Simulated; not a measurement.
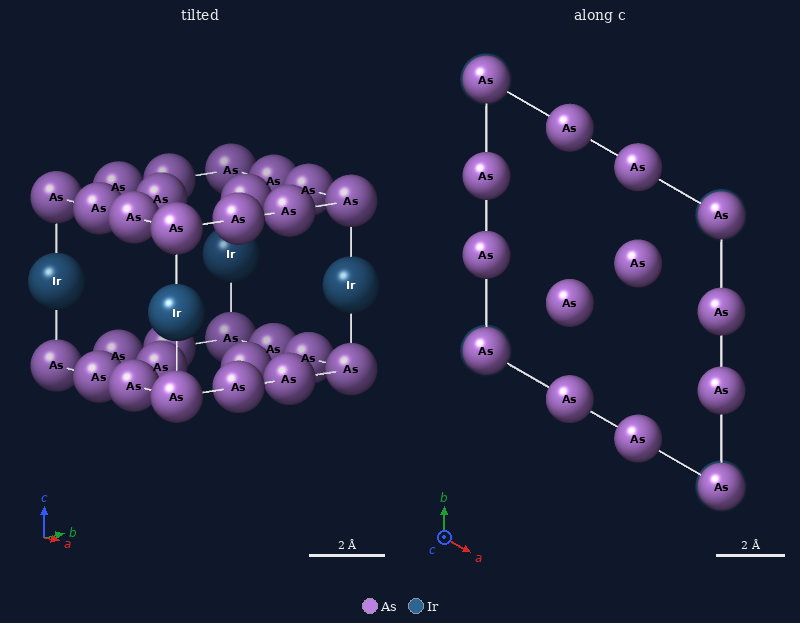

The figure gives a spheres-only picture of the atoms, viewed slightly off an axis and along the c axis. Atoms at the boundary of the conventional unit cell (the box) are drawn once for each face, edge or corner they touch. Cell: a = 7.98 Å, b = 7.98 Å, c = 4.56 Å, α = 90.00°, β = 90.00°, γ = 120.00°.

Provenance: a random cell made by a generator, so it need not be a real form of the compound. Earlier steps of the study, as a rule a relaxation of our own, may have changed the cell and positions, so they can lie some per cent off the listed ones. The program was used for an electronic-structure calculation on it.

Question: What can be read from this drawing?

Answer: It has the composition As7Ir. Symmetry: P6/mmm (No. 191), primitive hexagonal lattice. In the cell are 7 As, 1 Ir, which makes 1 formula unit. Each Ir atom is coordinated by two As in a linear arrangement at about 2.3 Å. As takes two kinds of site: 6j with one As at about 2.3 Å; 1a with two Ir in a linear arrangement at about 2.3 Å.

Computational set-up: unnamed code, DFT PBE, scalar-relativistic, plane waves, PAW, plane-wave cutoff 420 eV, a 6×6×8 k-point grid, Gaussian smearing of 0.1 eV, no spin polarisation.

Question: How large a gap does the method give, if there is one?

Answer: A metal: bands cross the Fermi level.

Question: Predict the Bader charges.

Answer: As +0.02 to +0.11 e; Ir -0.23 e.

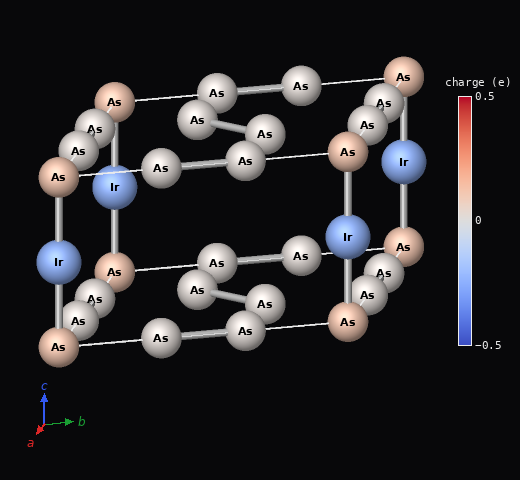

The atoms coloured by those charges. The run's cell of 8 atoms is drawn.

Question: Is the structure relaxed at this level of theory?

Answer: Yes. The largest force is 0.01 eV/Å. The pressure is 0.0 GPa, close to zero.

The PBE single point behind this (8 atoms in its input) took 2 min of wall time on one thread of Intel Xeon 6975P-C (Granite Rapids), with a peak memory of 1.5 GiB. Command: `dft run input.yaml --threads 1 --pin off --max-ram 2560MiB --backend cpu --events-out ev --progress --plain --runs-dir out`. The host was shared, and the program was a development build.
